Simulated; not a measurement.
## Molecular dynamics, with input and output: ZrNH2F3 (part 1 of 3)

ZrNH2F3, computed with RKS PBE/def2-SVP.

It belongs to a series of runs on one base structure; here: dynamics from the start.

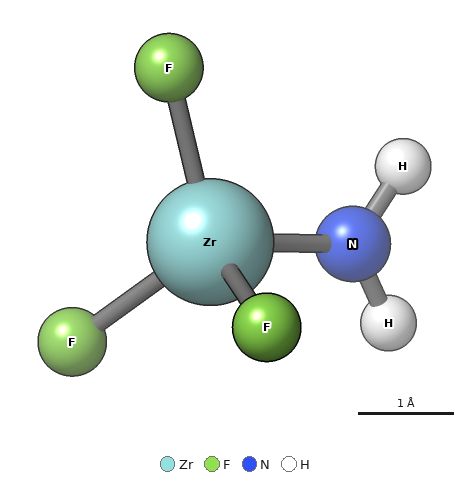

The structure as given in the input (ball-and-stick view, seen at a tilt). Sticks mark near contacts. Bond lengths as drawn: F–Zr 1.92 Å, H–N 1.03 Å and N–Zr 2.03 Å.

## Input
```yaml
crystal:
  periodic: [false, false, false]
  atoms:
    - { symbol: Zr, position_ang: [-0.010177, -0.036325, 0.0119] }
    - { symbol: F, position_ang: [-0.079581, -0.089162, 1.927535] }
    - { symbol: F, position_ang: [1.764643, -0.017681, -0.721291] }
    - { symbol: F, position_ang: [-0.886545, 1.525031, -0.687499] }
    - { symbol: "N", position_ang: [-0.964083, -1.689703, -0.672764] }
    - { symbol: H, position_ang: [-1.514364, -2.347649, -0.107123] }
    - { symbol: H, position_ang: [-0.997693, -2.004512, -1.650358] }
basis:
  gaussian: { orbitals: def2-SVP }
hamiltonian:
  xc: pbe
md:
  timestep: 0.5
  n_steps: 150
  ensemble: nvt_langevin
  temperature: 500.0
  initial_velocities: maxwell_boltzmann
  seed: 546876
  friction: 0.02
```

Hardware: 1 thread of Intel Xeon (Sapphire Rapids), 32 GiB of memory available, shared host.

Command:
```bash
dft run input.yaml --threads 1 --pin off --max-ram 2048MiB --backend cpu --events-out ev --progress --plain --runs-dir out
```

## What the program printed
```
Engine: dft, x86_64-unknown-linux-gnu
Functional definition: PBE
  parameter kappa = 0.804
  parameter beta = 0.06672455060314922
  exchange = pbe_x(kappa = kappa, mu = beta*pi^2/3)
  correlation = pbe_c(beta = beta)
1010 factors; their error is unknown
mean field evaluation 1: about -10931.5866 eV, gradient 8.7e1 eV
mean field evaluation 2: about -10815.3015 eV, gradient 2.4e2 eV
mean field evaluation 4: about -10944.7860 eV, gradient 1.6e1 eV
mean field evaluation 8: about -10945.2681 eV, gradient 2.4e-1 eV
mean field evaluation 16: about -10945.2255 eV, gradient 8.3e-4 eV
mean field -10945.22553188 eV, -402.2296193562 hartree, gradient 7.9e-5 eV, S^2 0.000000; 0 other end points of the search recorded, 0 dependent functions left out
the calculation of the forces begins
reference -10945.22560935 eV, -402.2296222033 hartree; 24, 24 occupied and 73, 73 virtual orbitals, 1010 factors
md step     0: t =     0.00 fs  T =   428.6 K  F+E_penalty+E_count = -10945.22553188 eV  E_kin = 0.387780 eV  (27 SCF iters)
these checks for a lower state are left out or cut short: starts, cluster_reference, orbital_swaps, neighbouring_geometries, increment
1010 factors; their error is unknown
mean field -10945.22073439 eV, -402.2294430517 hartree, gradient 1.8e-5 eV, S^2 0.000000; 0 other end points of the search recorded, 0 dependent functions left out
the calculation of the forces begins
reference -10945.22081188 eV, -402.2294458994 hartree; 24, 24 occupied and 73, 73 virtual orbitals, 1010 factors
md step     1: t =     0.50 fs  T =   414.2 K  F+E_penalty+E_count = -10945.22073439 eV  E_kin = 0.374815 eV  (29 SCF iters)
[... from here on the SCF iterations and repeated set-up lines of each step are left out, up to the last step ...]
md step     2: t =     1.00 fs  T =   375.9 K  F+E_penalty+E_count = -10945.20691643 eV  E_kin = 0.340121 eV  (29 SCF iters)
md step     3: t =     1.50 fs  T =   374.7 K  F+E_penalty+E_count = -10945.18763916 eV  E_kin = 0.339073 eV  (29 SCF iters)
md step     4: t =     2.00 fs  T =   399.5 K  F+E_penalty+E_count = -10945.16796008 eV  E_kin = 0.361505 eV  (29 SCF iters)
md step     5: t =     2.50 fs  T =   430.1 K  F+E_penalty+E_count = -10945.15689491 eV  E_kin = 0.389174 eV  (28 SCF iters)
md step     6: t =     3.00 fs  T =   393.7 K  F+E_penalty+E_count = -10945.15475261 eV  E_kin = 0.356195 eV  (28 SCF iters)
md step     7: t =     3.50 fs  T =   411.8 K  F+E_penalty+E_count = -10945.15929737 eV  E_kin = 0.372565 eV  (28 SCF iters)
md step     8: t =     4.00 fs  T =   403.8 K  F+E_penalty+E_count = -10945.16823785 eV  E_kin = 0.365384 eV  (28 SCF iters)
md step     9: t =     4.50 fs  T =   437.1 K  F+E_penalty+E_count = -10945.17274149 eV  E_kin = 0.395477 eV  (28 SCF iters)
md step    10: t =     5.00 fs  T =   387.7 K  F+E_penalty+E_count = -10945.16518941 eV  E_kin = 0.350831 eV  (28 SCF iters)
md step    11: t =     5.50 fs  T =   361.4 K  F+E_penalty+E_count = -10945.14808321 eV  E_kin = 0.326970 eV  (29 SCF iters)
md step    12: t =     6.00 fs  T =   358.9 K  F+E_penalty+E_count = -10945.12904779 eV  E_kin = 0.324705 eV  (28 SCF iters)
md step    13: t =     6.50 fs  T =   311.8 K  F+E_penalty+E_count = -10945.11258386 eV  E_kin = 0.282159 eV  (28 SCF iters)
md step    14: t =     7.00 fs  T =   275.4 K  F+E_penalty+E_count = -10945.09988083 eV  E_kin = 0.249192 eV  (28 SCF iters)
md step    15: t =     7.50 fs  T =   270.0 K  F+E_penalty+E_count = -10945.09410484 eV  E_kin = 0.244337 eV  (28 SCF iters)
md step    16: t =     8.00 fs  T =   236.2 K  F+E_penalty+E_count = -10945.09592279 eV  E_kin = 0.213676 eV  (28 SCF iters)
md step    17: t =     8.50 fs  T =   230.7 K  F+E_penalty+E_count = -10945.10282484 eV  E_kin = 0.208743 eV  (29 SCF iters)
md step    18: t =     9.00 fs  T =   245.9 K  F+E_penalty+E_count = -10945.10695505 eV  E_kin = 0.222516 eV  (29 SCF iters)
md step    19: t =     9.50 fs  T =   263.8 K  F+E_penalty+E_count = -10945.10183967 eV  E_kin = 0.238731 eV  (29 SCF iters)
md step    20: t =    10.00 fs  T =   210.9 K  F+E_penalty+E_count = -10945.08704226 eV  E_kin = 0.190865 eV  (29 SCF iters)
md step    21: t =    10.50 fs  T =   174.6 K  F+E_penalty+E_count = -10945.06795165 eV  E_kin = 0.158017 eV  (29 SCF iters)
md step    22: t =    11.00 fs  T =   174.2 K  F+E_penalty+E_count = -10945.05189606 eV  E_kin = 0.157586 eV  (29 SCF iters)
md step    23: t =    11.50 fs  T =   160.6 K  F+E_penalty+E_count = -10945.04376180 eV  E_kin = 0.145353 eV  (29 SCF iters)
md step    24: t =    12.00 fs  T =   183.6 K  F+E_penalty+E_count = -10945.04393087 eV  E_kin = 0.166131 eV  (29 SCF iters)
md step    25: t =    12.50 fs  T =   173.1 K  F+E_penalty+E_count = -10945.04701181 eV  E_kin = 0.156636 eV  (29 SCF iters)
md step    26: t =    13.00 fs  T =   201.7 K  F+E_penalty+E_count = -10945.05027623 eV  E_kin = 0.182514 eV  (29 SCF iters)
md step    27: t =    13.50 fs  T =   207.2 K  F+E_penalty+E_count = -10945.05079562 eV  E_kin = 0.187515 eV  (29 SCF iters)
md step    28: t =    14.00 fs  T =   235.9 K  F+E_penalty+E_count = -10945.04517738 eV  E_kin = 0.213450 eV  (29 SCF iters)
md step    29: t =    14.50 fs  T =   205.0 K  F+E_penalty+E_count = -10945.03333656 eV  E_kin = 0.185467 eV  (29 SCF iters)
md step    30: t =    15.00 fs  T =   200.7 K  F+E_penalty+E_count = -10945.02020809 eV  E_kin = 0.181573 eV  (29 SCF iters)
md step    31: t =    15.50 fs  T =   204.4 K  F+E_penalty+E_count = -10945.00948084 eV  E_kin = 0.184980 eV  (29 SCF iters)
md step    32: t =    16.00 fs  T =   182.5 K  F+E_penalty+E_count = -10945.00327453 eV  E_kin = 0.165104 eV  (29 SCF iters)
md step    33: t =    16.50 fs  T =   193.3 K  F+E_penalty+E_count = -10945.00089779 eV  E_kin = 0.174907 eV  (29 SCF iters)
md step    34: t =    17.00 fs  T =   168.9 K  F+E_penalty+E_count = -10944.99828279 eV  E_kin = 0.152805 eV  (29 SCF iters)
md step    35: t =    17.50 fs  T =   223.2 K  F+E_penalty+E_count = -10944.99521383 eV  E_kin = 0.201980 eV  (29 SCF iters)
md step    36: t =    18.00 fs  T =   212.1 K  F+E_penalty+E_count = -10944.99670639 eV  E_kin = 0.191879 eV  (29 SCF iters)
md step    37: t =    18.50 fs  T =   230.8 K  F+E_penalty+E_count = -10945.00713991 eV  E_kin = 0.208833 eV  (29 SCF iters)
md step    38: t =    19.00 fs  T =   259.2 K  F+E_penalty+E_count = -10945.01779292 eV  E_kin = 0.234533 eV  (29 SCF iters)
md step    39: t =    19.50 fs  T =   253.6 K  F+E_penalty+E_count = -10945.02066952 eV  E_kin = 0.229494 eV  (28 SCF iters)
md step    40: t =    20.00 fs  T =   247.6 K  F+E_penalty+E_count = -10945.01565176 eV  E_kin = 0.224063 eV  (29 SCF iters)
md step    41: t =    20.50 fs  T =   239.5 K  F+E_penalty+E_count = -10945.00651617 eV  E_kin = 0.216713 eV  (28 SCF iters)
md step    42: t =    21.00 fs  T =   232.8 K  F+E_penalty+E_count = -10944.99990422 eV  E_kin = 0.210680 eV  (29 SCF iters)
md step    43: t =    21.50 fs  T =   205.1 K  F+E_penalty+E_count = -10944.99822481 eV  E_kin = 0.185598 eV  (29 SCF iters)
md step    44: t =    22.00 fs  T =   225.0 K  F+E_penalty+E_count = -10945.00318582 eV  E_kin = 0.203549 eV  (29 SCF iters)
md step    45: t =    22.50 fs  T =   215.4 K  F+E_penalty+E_count = -10945.01141986 eV  E_kin = 0.194858 eV  (29 SCF iters)
md step    46: t =    23.00 fs  T =   255.1 K  F+E_penalty+E_count = -10945.01876727 eV  E_kin = 0.230826 eV  (29 SCF iters)
md step    47: t =    23.50 fs  T =   246.2 K  F+E_penalty+E_count = -10945.02258160 eV  E_kin = 0.222781 eV  (29 SCF iters)
md step    48: t =    24.00 fs  T =   261.2 K  F+E_penalty+E_count = -10945.02028743 eV  E_kin = 0.236355 eV  (29 SCF iters)
md step    49: t =    24.50 fs  T =   285.9 K  F+E_penalty+E_count = -10945.01013905 eV  E_kin = 0.258683 eV  (29 SCF iters)
md step    50: t =    25.00 fs  T =   276.6 K  F+E_penalty+E_count = -10944.99181840 eV  E_kin = 0.250300 eV  (29 SCF iters)
md step    51: t =    25.50 fs  T =   268.6 K  F+E_penalty+E_count = -10944.97025002 eV  E_kin = 0.243028 eV  (28 SCF iters)
md step    52: t =    26.00 fs  T =   267.6 K  F+E_penalty+E_count = -10944.95722839 eV  E_kin = 0.242108 eV  (29 SCF iters)
md step    53: t =    26.50 fs  T =   299.9 K  F+E_penalty+E_count = -10944.96589896 eV  E_kin = 0.271399 eV  (29 SCF iters)
md step    54: t =    27.00 fs  T =   316.9 K  F+E_penalty+E_count = -10944.99517217 eV  E_kin = 0.286729 eV  (29 SCF iters)
md step    55: t =    27.50 fs  T =   304.7 K  F+E_penalty+E_count = -10945.02823969 eV  E_kin = 0.275731 eV  (29 SCF iters)
md step    56: t =    28.00 fs  T =   334.9 K  F+E_penalty+E_count = -10945.04875077 eV  E_kin = 0.303065 eV  (28 SCF iters)
md step    57: t =    28.50 fs  T =   352.0 K  F+E_penalty+E_count = -10945.04898747 eV  E_kin = 0.318499 eV  (28 SCF iters)
md step    58: t =    29.00 fs  T =   358.7 K  F+E_penalty+E_count = -10945.02832261 eV  E_kin = 0.324564 eV  (29 SCF iters)
md step    59: t =    29.50 fs  T =   367.6 K  F+E_penalty+E_count = -10944.99600450 eV  E_kin = 0.332597 eV  (28 SCF iters)
md step    60: t =    30.00 fs  T =   357.7 K  F+E_penalty+E_count = -10944.96888475 eV  E_kin = 0.323697 eV  (29 SCF iters)
md step    61: t =    30.50 fs  T =   363.8 K  F+E_penalty+E_count = -10944.96637021 eV  E_kin = 0.329165 eV  (28 SCF iters)
md step    62: t =    31.00 fs  T =   349.4 K  F+E_penalty+E_count = -10944.99303031 eV  E_kin = 0.316141 eV  (29 SCF iters)
md step    63: t =    31.50 fs  T =   386.0 K  F+E_penalty+E_count = -10945.03425818 eV  E_kin = 0.349255 eV  (29 SCF iters)
md step    64: t =    32.00 fs  T =   419.4 K  F+E_penalty+E_count = -10945.06873260 eV  E_kin = 0.379525 eV  (29 SCF iters)
md step    65: t =    32.50 fs  T =   430.1 K  F+E_penalty+E_count = -10945.08262867 eV  E_kin = 0.389139 eV  (29 SCF iters)
md step    66: t =    33.00 fs  T =   431.4 K  F+E_penalty+E_count = -10945.07278391 eV  E_kin = 0.390358 eV  (29 SCF iters)
md step    67: t =    33.50 fs  T =   400.8 K  F+E_penalty+E_count = -10945.04605179 eV  E_kin = 0.362635 eV  (29 SCF iters)
md step    68: t =    34.00 fs  T =   370.9 K  F+E_penalty+E_count = -10945.01490495 eV  E_kin = 0.335641 eV  (29 SCF iters)
md step    69: t =    34.50 fs  T =   416.1 K  F+E_penalty+E_count = -10944.99270100 eV  E_kin = 0.376492 eV  (29 SCF iters)
md step    70: t =    35.00 fs  T =   371.5 K  F+E_penalty+E_count = -10944.98930231 eV  E_kin = 0.336143 eV  (29 SCF iters)
md step    71: t =    35.50 fs  T =   390.1 K  F+E_penalty+E_count = -10945.00539540 eV  E_kin = 0.352945 eV  (29 SCF iters)
md step    72: t =    36.00 fs  T =   459.2 K  F+E_penalty+E_count = -10945.04043816 eV  E_kin = 0.415533 eV  (29 SCF iters)
md step    73: t =    36.50 fs  T =   529.4 K  F+E_penalty+E_count = -10945.08817850 eV  E_kin = 0.478972 eV  (29 SCF iters)
md step    74: t =    37.00 fs  T =   542.9 K  F+E_penalty+E_count = -10945.12255045 eV  E_kin = 0.491213 eV  (29 SCF iters)
md step    75: t =    37.50 fs  T =   500.3 K  F+E_penalty+E_count = -10945.12679645 eV  E_kin = 0.452681 eV  (29 SCF iters)
md step    76: t =    38.00 fs  T =   476.3 K  F+E_penalty+E_count = -10945.09791031 eV  E_kin = 0.430954 eV  (29 SCF iters)
md step    77: t =    38.50 fs  T =   400.9 K  F+E_penalty+E_count = -10945.04646635 eV  E_kin = 0.362775 eV  (29 SCF iters)
md step    78: t =    39.00 fs  T =   377.0 K  F+E_penalty+E_count = -10944.99824555 eV  E_kin = 0.341109 eV  (29 SCF iters)
md step    79: t =    39.50 fs  T =   345.8 K  F+E_penalty+E_count = -10944.98025903 eV  E_kin = 0.312903 eV  (29 SCF iters)
md step    80: t =    40.00 fs  T =   383.2 K  F+E_penalty+E_count = -10945.00219529 eV  E_kin = 0.346739 eV  (31 SCF iters)
md step    81: t =    40.50 fs  T =   416.1 K  F+E_penalty+E_count = -10945.04517414 eV  E_kin = 0.376540 eV  (31 SCF iters)
md step    82: t =    41.00 fs  T =   408.5 K  F+E_penalty+E_count = -10945.08157763 eV  E_kin = 0.369636 eV  (31 SCF iters)
md step    83: t =    41.50 fs  T =   430.8 K  F+E_penalty+E_count = -10945.09546215 eV  E_kin = 0.389805 eV  (31 SCF iters)
md step    84: t =    42.00 fs  T =   419.2 K  F+E_penalty+E_count = -10945.08187359 eV  E_kin = 0.379329 eV  (31 SCF iters)
md step    85: t =    42.50 fs  T =   371.1 K  F+E_penalty+E_count = -10945.04653279 eV  E_kin = 0.335770 eV  (31 SCF iters)
md step    86: t =    43.00 fs  T =   317.2 K  F+E_penalty+E_count = -10945.00362536 eV  E_kin = 0.286981 eV  (31 SCF iters)
md step    87: t =    43.50 fs  T =   285.6 K  F+E_penalty+E_count = -10944.96260344 eV  E_kin = 0.258390 eV  (31 SCF iters)
md step    88: t =    44.00 fs  T =   274.3 K  F+E_penalty+E_count = -10944.93385838 eV  E_kin = 0.248221 eV  (31 SCF iters)
md step    89: t =    44.50 fs  T =   255.3 K  F+E_penalty+E_count = -10944.92226963 eV  E_kin = 0.231009 eV  (31 SCF iters)
md step    90: t =    45.00 fs  T =   272.6 K  F+E_penalty+E_count = -10944.92861424 eV  E_kin = 0.246611 eV  (31 SCF iters)
md step    91: t =    45.50 fs  T =   254.5 K  F+E_penalty+E_count = -10944.94865017 eV  E_kin = 0.230256 eV  (31 SCF iters)
md step    92: t =    46.00 fs  T =   302.4 K  F+E_penalty+E_count = -10944.97177272 eV  E_kin = 0.273612 eV  (31 SCF iters)
md step    93: t =    46.50 fs  T =   300.1 K  F+E_penalty+E_count = -10944.98958203 eV  E_kin = 0.271575 eV  (31 SCF iters)
md step    94: t =    47.00 fs  T =   317.1 K  F+E_penalty+E_count = -10944.99530492 eV  E_kin = 0.286934 eV  (31 SCF iters)
md step    95: t =    47.50 fs  T =   302.7 K  F+E_penalty+E_count = -10944.98507492 eV  E_kin = 0.273934 eV  (31 SCF iters)
md step    96: t =    48.00 fs  T =   298.9 K  F+E_penalty+E_count = -10944.96038552 eV  E_kin = 0.270438 eV  (31 SCF iters)
md step    97: t =    48.50 fs  T =   269.2 K  F+E_penalty+E_count = -10944.93274024 eV  E_kin = 0.243589 eV  (31 SCF iters)
md step    98: t =    49.00 fs  T =   241.0 K  F+E_penalty+E_count = -10944.91630235 eV  E_kin = 0.218102 eV  (29 SCF iters)
md step    99: t =    49.50 fs  T =   213.8 K  F+E_penalty+E_count = -10944.91316170 eV  E_kin = 0.193448 eV  (31 SCF iters)
md step   100: t =    50.00 fs  T =   225.2 K  F+E_penalty+E_count = -10944.92318288 eV  E_kin = 0.203795 eV  (32 SCF iters)
md step   101: t =    50.50 fs  T =   212.6 K  F+E_penalty+E_count = -10944.94306224 eV  E_kin = 0.192363 eV  (32 SCF iters)
md step   102: t =    51.00 fs  T =   235.2 K  F+E_penalty+E_count = -10944.96117500 eV  E_kin = 0.212817 eV  (33 SCF iters)
md step   103: t =    51.50 fs  T =   218.8 K  F+E_penalty+E_count = -10944.97409640 eV  E_kin = 0.197998 eV  (31 SCF iters)
md step   104: t =    52.00 fs  T =   199.7 K  F+E_penalty+E_count = -10944.97861509 eV  E_kin = 0.180721 eV  (31 SCF iters)
md step   105: t =    52.50 fs  T =   191.5 K  F+E_penalty+E_count = -10944.97226676 eV  E_kin = 0.173293 eV  (31 SCF iters)
md step   106: t =    53.00 fs  T =   203.9 K  F+E_penalty+E_count = -10944.95748883 eV  E_kin = 0.184470 eV  (31 SCF iters)
md step   107: t =    53.50 fs  T =   152.3 K  F+E_penalty+E_count = -10944.93918188 eV  E_kin = 0.137836 eV  (31 SCF iters)
md step   108: t =    54.00 fs  T =   125.1 K  F+E_penalty+E_count = -10944.92548969 eV  E_kin = 0.113232 eV  (32 SCF iters)
md step   109: t =    54.50 fs  T =   121.1 K  F+E_penalty+E_count = -10944.92425317 eV  E_kin = 0.109578 eV  (31 SCF iters)
md step   110: t =    55.00 fs  T =   170.2 K  F+E_penalty+E_count = -10944.93650128 eV  E_kin = 0.154042 eV  (31 SCF iters)
md step   111: t =    55.50 fs  T =   192.8 K  F+E_penalty+E_count = -10944.95283562 eV  E_kin = 0.174457 eV  (31 SCF iters)
md step   112: t =    56.00 fs  T =   214.0 K  F+E_penalty+E_count = -10944.96426178 eV  E_kin = 0.193636 eV  (31 SCF iters)
md step   113: t =    56.50 fs  T =   222.5 K  F+E_penalty+E_count = -10944.96954429 eV  E_kin = 0.201348 eV  (31 SCF iters)
md step   114: t =    57.00 fs  T =   170.2 K  F+E_penalty+E_count = -10944.96848693 eV  E_kin = 0.154023 eV  (31 SCF iters)
md step   115: t =    57.50 fs  T =   173.7 K  F+E_penalty+E_count = -10944.96361533 eV  E_kin = 0.157190 eV  (31 SCF iters)
md step   116: t =    58.00 fs  T =   148.2 K  F+E_penalty+E_count = -10944.95603602 eV  E_kin = 0.134101 eV  (31 SCF iters)
md step   117: t =    58.50 fs  T =   150.8 K  F+E_penalty+E_count = -10944.95304957 eV  E_kin = 0.136433 eV  (29 SCF iters)
md step   118: t =    59.00 fs  T =   160.0 K  F+E_penalty+E_count = -10944.96185424 eV  E_kin = 0.144790 eV  (32 SCF iters)
md step   119: t =    59.50 fs  T =   152.2 K  F+E_penalty+E_count = -10944.98054811 eV  E_kin = 0.137674 eV  (31 SCF iters)
md step   120: t =    60.00 fs  T =   219.3 K  F+E_penalty+E_count = -10945.00318522 eV  E_kin = 0.198384 eV  (31 SCF iters)
md step   121: t =    60.50 fs  T =   241.0 K  F+E_penalty+E_count = -10945.02063599 eV  E_kin = 0.218069 eV  (31 SCF iters)
md step   122: t =    61.00 fs  T =   251.6 K  F+E_penalty+E_count = -10945.02946028 eV  E_kin = 0.227689 eV  (31 SCF iters)
md step   123: t =    61.50 fs  T =   256.2 K  F+E_penalty+E_count = -10945.03178905 eV  E_kin = 0.231776 eV  (31 SCF iters)
md step   124: t =    62.00 fs  T =   262.7 K  F+E_penalty+E_count = -10945.03151544 eV  E_kin = 0.237727 eV  (31 SCF iters)
md step   125: t =    62.50 fs  T =   255.5 K  F+E_penalty+E_count = -10945.02909794 eV  E_kin = 0.231210 eV  (31 SCF iters)
md step   126: t =    63.00 fs  T =   269.7 K  F+E_penalty+E_count = -10945.02762372 eV  E_kin = 0.244022 eV  (31 SCF iters)
md step   127: t =    63.50 fs  T =   305.5 K  F+E_penalty+E_count = -10945.02953902 eV  E_kin = 0.276390 eV  (31 SCF iters)
md step   128: t =    64.00 fs  T =   298.3 K  F+E_penalty+E_count = -10945.03829835 eV  E_kin = 0.269868 eV  (31 SCF iters)
md step   129: t =    64.50 fs  T =   289.4 K  F+E_penalty+E_count = -10945.05349707 eV  E_kin = 0.261835 eV  (31 SCF iters)
md step   130: t =    65.00 fs  T =   324.5 K  F+E_penalty+E_count = -10945.07444884 eV  E_kin = 0.293629 eV  (31 SCF iters)
md step   131: t =    65.50 fs  T =   351.4 K  F+E_penalty+E_count = -10945.09446955 eV  E_kin = 0.317969 eV  (29 SCF iters)
md step   132: t =    66.00 fs  T =   328.6 K  F+E_penalty+E_count = -10945.10322717 eV  E_kin = 0.297308 eV  (29 SCF iters)
md step   133: t =    66.50 fs  T =   349.3 K  F+E_penalty+E_count = -10945.09954842 eV  E_kin = 0.316089 eV  (29 SCF iters)
md step   134: t =    67.00 fs  T =   371.2 K  F+E_penalty+E_count = -10945.08576036 eV  E_kin = 0.335841 eV  (28 SCF iters)
md step   135: t =    67.50 fs  T =   358.5 K  F+E_penalty+E_count = -10945.06982856 eV  E_kin = 0.324341 eV  (29 SCF iters)
md step   136: t =    68.00 fs  T =   368.8 K  F+E_penalty+E_count = -10945.05636356 eV  E_kin = 0.333660 eV  (29 SCF iters)
md step   137: t =    68.50 fs  T =   311.2 K  F+E_penalty+E_count = -10945.04759923 eV  E_kin = 0.281538 eV  (28 SCF iters)
md step   138: t =    69.00 fs  T =   290.2 K  F+E_penalty+E_count = -10945.04587755 eV  E_kin = 0.262562 eV  (29 SCF iters)
md step   139: t =    69.50 fs  T =   298.1 K  F+E_penalty+E_count = -10945.04922302 eV  E_kin = 0.269711 eV  (29 SCF iters)
md step   140: t =    70.00 fs  T =   336.4 K  F+E_penalty+E_count = -10945.06021705 eV  E_kin = 0.304412 eV  (30 SCF iters)
md step   141: t =    70.50 fs  T =   353.5 K  F+E_penalty+E_count = -10945.07199571 eV  E_kin = 0.319819 eV  (30 SCF iters)
md step   142: t =    71.00 fs  T =   343.2 K  F+E_penalty+E_count = -10945.07602635 eV  E_kin = 0.310567 eV  (30 SCF iters)
md step   143: t =    71.50 fs  T =   297.6 K  F+E_penalty+E_count = -10945.07556342 eV  E_kin = 0.269308 eV  (30 SCF iters)
md step   144: t =    72.00 fs  T =   335.5 K  F+E_penalty+E_count = -10945.07354207 eV  E_kin = 0.303571 eV  (30 SCF iters)
md step   145: t =    72.50 fs  T =   314.2 K  F+E_penalty+E_count = -10945.06705046 eV  E_kin = 0.284314 eV  (30 SCF iters)
md step   146: t =    73.00 fs  T =   274.2 K  F+E_penalty+E_count = -10945.05625870 eV  E_kin = 0.248119 eV  (30 SCF iters)
md step   147: t =    73.50 fs  T =   251.7 K  F+E_penalty+E_count = -10945.04459298 eV  E_kin = 0.227730 eV  (30 SCF iters)
md step   148: t =    74.00 fs  T =   252.1 K  F+E_penalty+E_count = -10945.03309019 eV  E_kin = 0.228109 eV  (30 SCF iters)
```

Timing: the PBE/def2-SVP dynamics run behind this (7 atoms in its input) took 6.4 min of wall time on one thread of Intel Xeon Platinum 8488C (Sapphire Rapids). The machine was shared, so the time is rough. The program was a development build.
